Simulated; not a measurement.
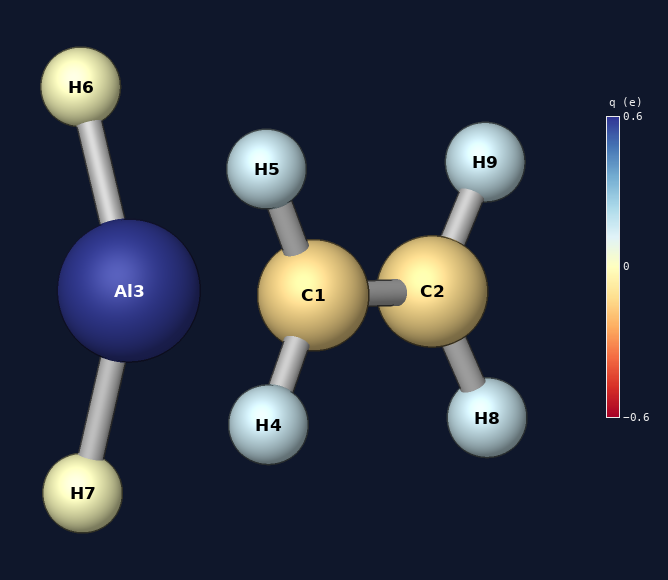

Atoms are coloured by their Mulliken charges. Charge +1, singlet. The geometry was computed by an optimisation with PBE-D4/def2-SVP. No frequency run is at hand to confirm it as a minimum. Properties computed with RKS PBE-D4/def2-SVP.

**Which atom carries the highest charge (most positive or least negative)?**

Al3 (0.59 e).

**And the lowest?**

C1, C2 (−0.13 e).

Give the Mulliken charges atom by atom.

```json
{"atom": "C1", "value (e)": "−0.13"}
{"atom": "C2", "value (e)": "−0.13"}
{"atom": "Al3", "value (e)": "0.59"}
{"atom": "H4", "value (e)": "0.17"}
{"atom": "H5", "value (e)": "0.17"}
{"atom": "H6", "value (e)": "0.00"}
{"atom": "H7", "value (e)": "0.00"}
{"atom": "H8", "value (e)": "0.17"}
{"atom": "H9", "value (e)": "0.17"}
```

Mulliken values depend strongly on the basis set and can even reverse the polarity of a bond.

Run time: the run behind this (9 atoms in its input) needed 21 s (wall time) on 2 threads of Arm Neoverse V1. The command was `dft run in.yaml --threads 2 --pin off --events-out ev --progress --plain --max-ram 4352MiB`. The host was shared with other jobs. The program was a development build.
